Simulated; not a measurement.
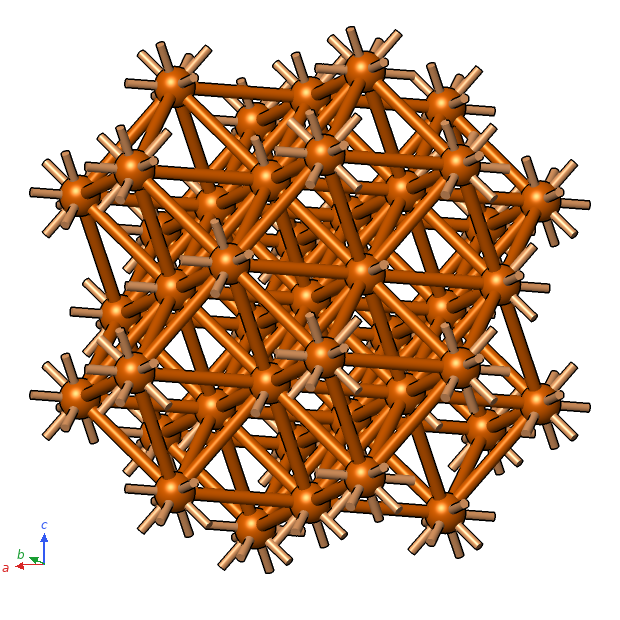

A cut-out of a periodic net derived from a crystal structure. Nodes are coloured by topological kind. Short stubs are edges that leave the cut-out.

Question: Describe the net.

Answer: A uninodal 12-connected, three-periodic net. It is the fcu net, known from cubic close packing.

Question: Give point symbol and coordination sequence.

Answer: 3^24.4^36.5^6, sequence 12, 42, 92, 162, 252, 362.

Where the net comes from. Li₃Zn (space group Pm-3m, No. 221). Coordinates: coordinates from a relaxation with the program, DFT PBE, scalar-relativistic, plane waves, PAW; the starting structure was generated, so it need not be a known form of this composition. Bonds are taken as Li–Li below 3.2 Å and Li–Zn below 3.2 Å. The graph is simplified in the usual way: terminal and isolated atoms are pruned, two-connected atoms become edges. Li and Zn are 12-connected nodes.

The PBE cell relaxation behind this (4 atoms in its input) took 11 s (wall time) on one thread of Intel Xeon 6975P-C (Granite Rapids), with a peak memory of 0.42 GiB. The host was shared, and the program was a development build.
